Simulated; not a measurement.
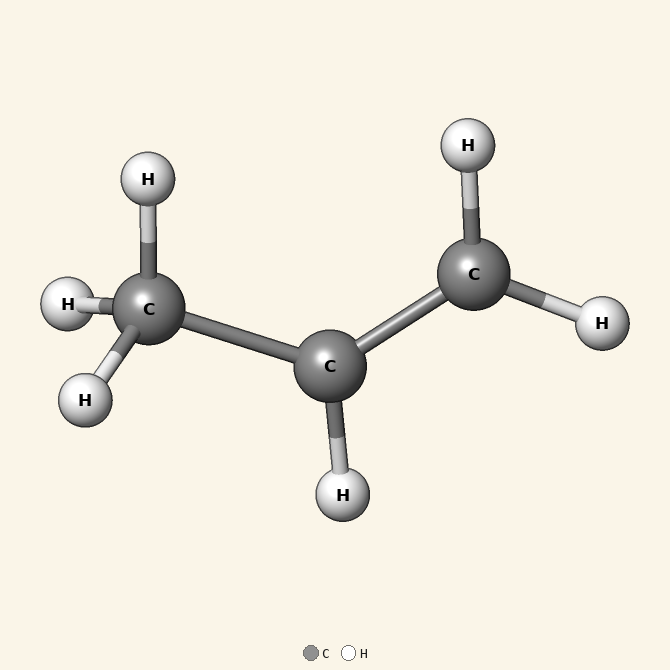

Harmonic vibrations computed with RKS PBE0-D4/def2-TZVP at a stationary point of the same level.

**Is this a minimum or a saddle point?**

A minimum: no imaginary frequency, and the lowest mode lies at 209 cm⁻¹.

**List the wavenumbers.**

21 modes: 209, 423, 593, 941, 942, 947, 1029, 1069, 1193, 1326, 1398, 1444, 1470, 1485, 1730, 3038, 3093, 3125, 3146, 3153, 3238 cm⁻¹.

Run time: the PBE0-D4/def2-TZVP vibrational analysis behind this (9 atoms in its input) needed 44 s on 4 threads of Intel Xeon Platinum 8259CL. The host was shared, so the time is rough. The program was a development build.
